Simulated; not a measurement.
# Transmission over the surface Brillouin zone: Σ11(113) grain boundary in fcc Au with Si (substitutional)

Electrons pass Σ11(113) grain boundary in fcc Au with Si (substitutional) along the stacking direction (PBE). Each point is one wave vector in the plane, which is kept on the way through; one spin is counted, at the Fermi level. The mesh has 22 × 22 points. Spin–orbit coupling is left out. The cell repeats in the plane, so there is one such atom to every 14 Å².

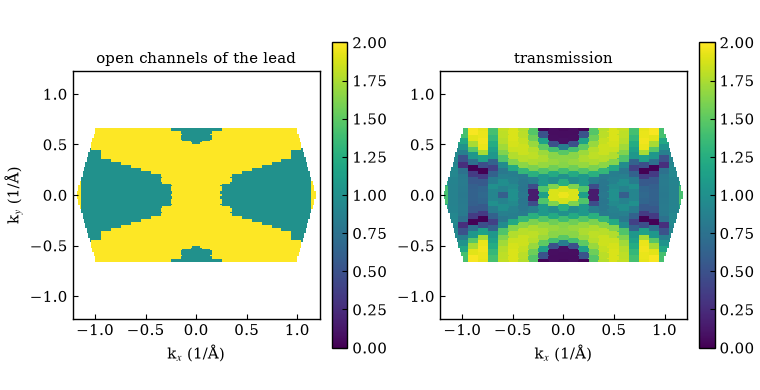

Averaged over the zone the lead offers 1.61 channels a cell and 1.2 pass, 72 %.

Unless a measurement is named, the values are calculated.

Cost of the run (SCF and transmission, PBE, SiAu33, 34 atoms, k-mesh 9×9×1, cutoff 420 eV): 14 min of wall time on 4 threads of Arm Neoverse V1, shared host.
